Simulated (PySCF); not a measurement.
# C7H14N2Si: what the fields show

```yaml
atoms:
  - { symbol: C, position_ang: [-1.4512, 1.6615, 2.4043] }
  - { symbol: C, position_ang: [-1.3915, 1.1155, 1.3406] }
  - { symbol: C, position_ang: [-1.2904, 0.4325, 0.0628] }
  - { symbol: C, position_ang: [-2.6117, -0.2671, -0.2918] }
  - { symbol: N, position_ang: [-2.2687, -1.3058, -1.2364] }
  - { symbol: Si, position_ang: [-0.6851, -1.9189, -0.9516] }
  - { symbol: N, position_ang: [-0.2794, -0.6127, 0.0854] }
  - { symbol: C, position_ang: [1.0508, -0.2434, 0.4806] }
  - { symbol: C, position_ang: [1.8010, 0.6022, -0.5553] }
  - { symbol: C, position_ang: [3.2295, 0.8873, -0.1122] }
  - { symbol: H, position_ang: [-1.5188, 2.1504, 3.3303] }
  - { symbol: H, position_ang: [-1.0614, 1.1824, -0.7131] }
  - { symbol: H, position_ang: [-3.3168, 0.4421, -0.7382] }
  - { symbol: H, position_ang: [-3.0640, -0.6721, 0.6246] }
  - { symbol: H, position_ang: [-3.0455, -1.8898, -1.4955] }
  - { symbol: H, position_ang: [-0.0391, -2.0123, -2.2658] }
  - { symbol: H, position_ang: [-0.5146, -3.1534, -0.1765] }
  - { symbol: H, position_ang: [1.0037, 0.3056, 1.4293] }
  - { symbol: H, position_ang: [1.6036, -1.1715, 0.6498] }
  - { symbol: H, position_ang: [1.2733, 1.5468, -0.7016] }
  - { symbol: H, position_ang: [1.8038, 0.0647, -1.5059] }
  - { symbol: H, position_ang: [3.7505, 1.4850, -0.8566] }
  - { symbol: H, position_ang: [3.7776, -0.0417, 0.0294] }
  - { symbol: H, position_ang: [3.2326, 1.4325, 0.8292] }
```

Geometry: GFN2-xTB.

Theory: PBE0/pcSseg-1, SCF density, gas phase, non-relativistic in PySCF 2.14.0.

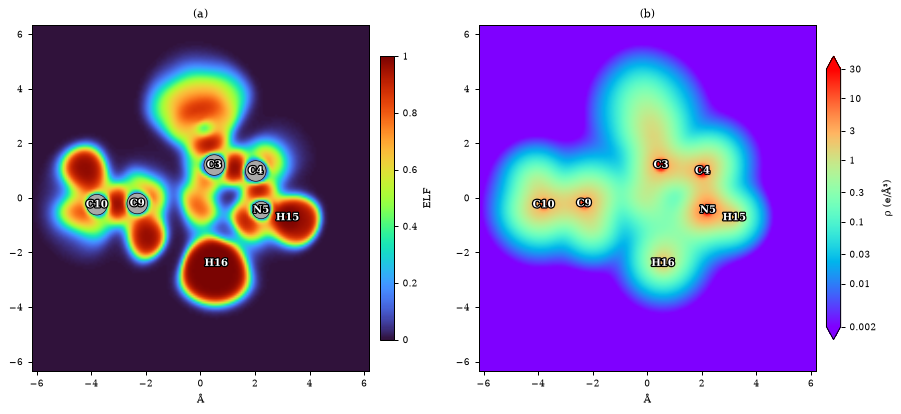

Figure 1. (a) ELF; (b) total electron density on the plane of atoms C3, C4 and N5. Grey discs cover the atomic cores in the ELF map.

What do the fields say about this system?

Atoms in the plane: C, N and H.
C–N (1.45 Å): the density is about 1.9 e/Å³ at the midpoint; the ELF peaks at about 0.90 between the atoms: a shared electron pair.
N–H (1.01 Å): the density is about 2.8 e/Å³ at the midpoint; the ELF climbs to about 1 towards the hydrogen, as it does in any bond to H (a covalent bond by its length).

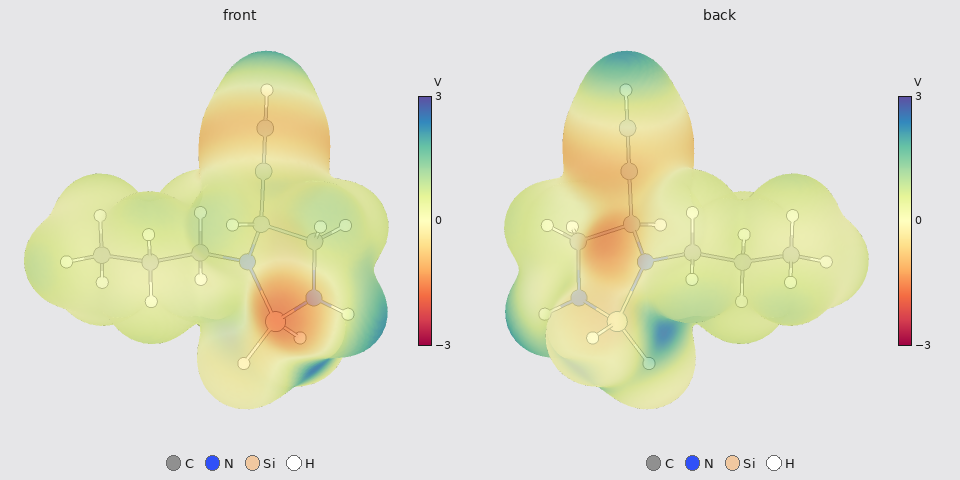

Figure 2. The electrostatic potential painted on the density surface at 0.004 e/bohr³, seen from the front and from behind; red is negative and blue positive.

Which sites attract a positive test charge, and which a negative one?

A positive charge is drawn to the negative regions and a negative charge to the positive ones. The most negative region (about −1.5 V, or −35 kcal/mol for a unit charge) lies over N5, the most positive (about +2.3 V, or +53 kcal/mol for a unit charge) over Si6. N5 is a likely acceptor of a hydrogen bond.

How polar is the molecule by this calculation?

Its dipole moment is 0.41 D.

Cost: the PBE0/pcSseg-1 NMR shielding run behind this (24 atoms in its input) took 77 s of wall time on one thread of Arm Neoverse V1, with a peak memory of 1.1 GiB. The host was shared with other jobs, which can slow a run.
